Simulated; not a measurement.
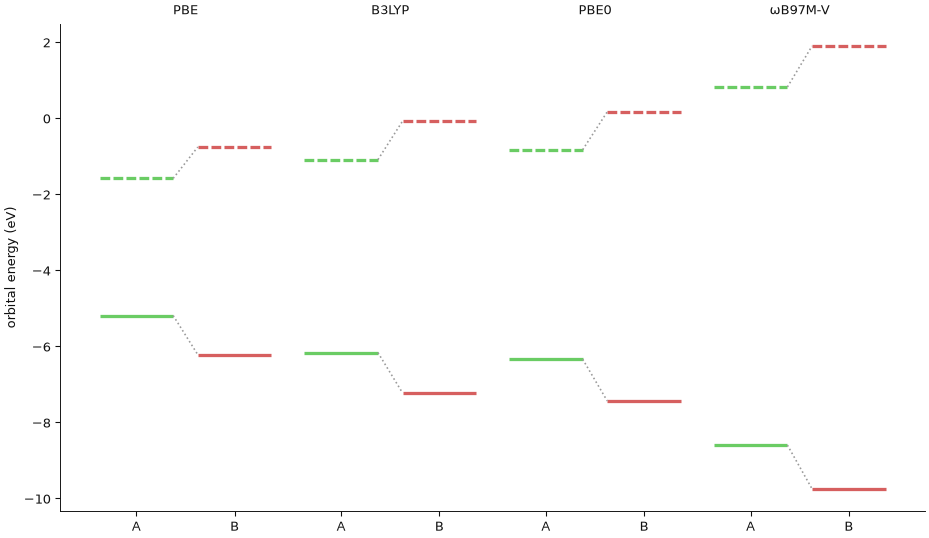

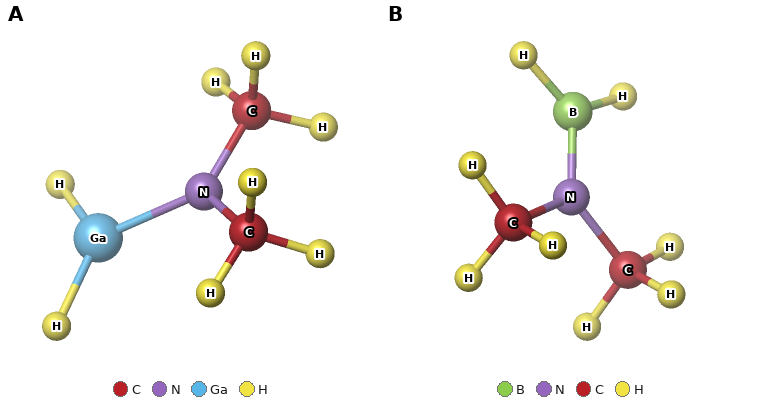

One change: A, C₂H₈GaN (SMILES C[N](C)[GaH2]), becomes B, C₂H₈BN (SMILES BN(C)C). GaH₂ on N is replaced by BH₂. HOMO (solid) and LUMO (dashed) computed in def2-TZVPP at PBE0-D4/def2-TZVP geometries, both minima by their frequencies, gas phase. Empty levels above zero depend strongly on the basis.

Q: What does the change do to HOMO and LUMO?

A: PBE: the HOMO falls by 1.03 eV, the LUMO rises by 0.82 eV, and the separation goes from 3.61 to 5.46 eV. B3LYP: the HOMO falls by 1.06 eV, the LUMO rises by 1.01 eV, and the separation goes from 5.08 to 7.15 eV. PBE0: the HOMO falls by 1.10 eV, the LUMO rises by 1.00 eV, and the separation goes from 5.51 to 7.60 eV. ωB97M-V: the HOMO falls by 1.15 eV, the LUMO rises by 1.07 eV, and the separation goes from 9.42 to 11.64 eV.

Q: Do the functionals agree on the effect?

A: They agree on the direction for both levels; the HOMO shift lies between −1.15 and −1.03 eV and the LUMO shift between 0.82 and 1.07 eV, while the separations themselves differ by up to 6.2 eV between functionals.
